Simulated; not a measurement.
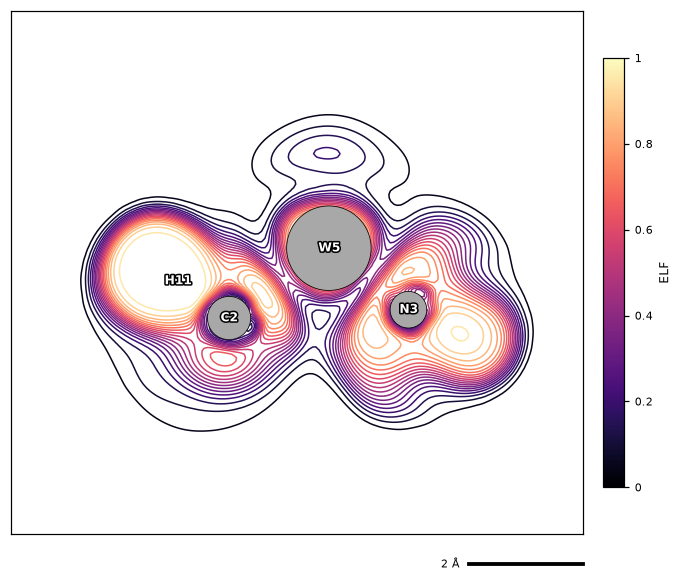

Figure. C$_{2}$H$_{8}$N$_{2}$W. Electron localisation function on the plane of atoms C2, W5 and N3. Grey discs cover the atomic cores.

Geometry: PBE0-D4/def2-SVP; core potentials replace the inner electrons of W.

The calculation used an electronic-structure code, isolated molecule in a Gaussian basis; Kohn-Sham density functional theory, functional PBE0.

```xyz
13

C    -1.7333    0.6819   -0.2459
C     0.6436   -1.5862    1.1344
N     0.9618   -0.1208   -1.6086
N     1.0857    1.4934    0.8351
W     0.3114    0.1693   -0.0091
H    -1.8893    1.5945   -0.8424
H    -2.2591   -0.1466   -0.7533
H    -2.1849    0.8466    0.7485
H     1.7092   -1.8392    1.2482
H     0.1446   -2.4400    0.6427
H     0.2197   -1.4478    2.1447
H     1.5878    0.0622   -2.3865
H     1.7549    2.2510    0.9276
```

Q: Interpret the plot.

A: The plane passes through C, N, W and H nuclei. W–N (1.75 Å): the ELF peaks at about 0.75 in the valence shell of N, 0.6 Å from its nucleus, and drops to about 0.35 between the two atoms. C–W (2.12 Å): the ELF peaks at about 0.90 in the valence shell of C, 0.7 Å from its nucleus, and is about 0.55 at the midpoint. C–H (1.10 Å): the ELF climbs to about 1 towards the hydrogen, as it does in any bond to H (an ordinary covalent bond to hydrogen).

Cost: the run behind this (13 atoms in its input) needed 3.9 s of wall time on 2 threads of Intel Xeon 6975P-C (Granite Rapids). Launch command: `dft run input.yaml --threads 2 --pin off --max-ram 6090MiB --events-out events.jsonl --progress --plain --runs-dir runs`. The host was shared, and the program was a development build.
